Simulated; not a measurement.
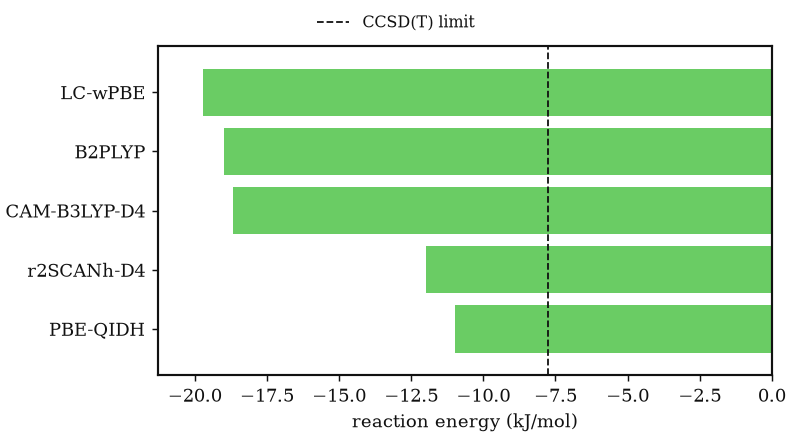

Electronic reaction energy of C₃H₉NSi (C[Si]N(C)C) [singlet] + H₂O (O) → CH₄OSi (C[Si]O) [singlet] + C₂H₇N (CNC) (SMILES in brackets) at several levels (functionals in def2-TZVPP unless a basis is named), isolated molecules at PBE0-D4 triple-zeta geometries, minima by their frequencies, no zero-point or thermal terms. The line is frozen-core CCSD(T) at the basis limit (MP2 extrapolated from triple and quadruple zeta, plus CCSD(T) less MP2 in a smaller set). B2PLYP and PBE-QIDH hold a correlation term that converges slowly with the basis, so part of the distance to the limit is basis error. No dispersion term is added to LC-wPBE, B2PLYP and PBE-QIDH.

> What range do the values span, the line included?

From −19.7 kJ/mol (LC-wPBE) to −7.8 kJ/mol (CCSD(T) limit).

> Which level comes closest to the line (CCSD(T) limit), and which misses most?

Closest PBE-QIDH (−11.0 kJ/mol), against −7.8 kJ/mol; farthest LC-wPBE (−19.7 kJ/mol).

Note: one conformer of each flexible molecule.
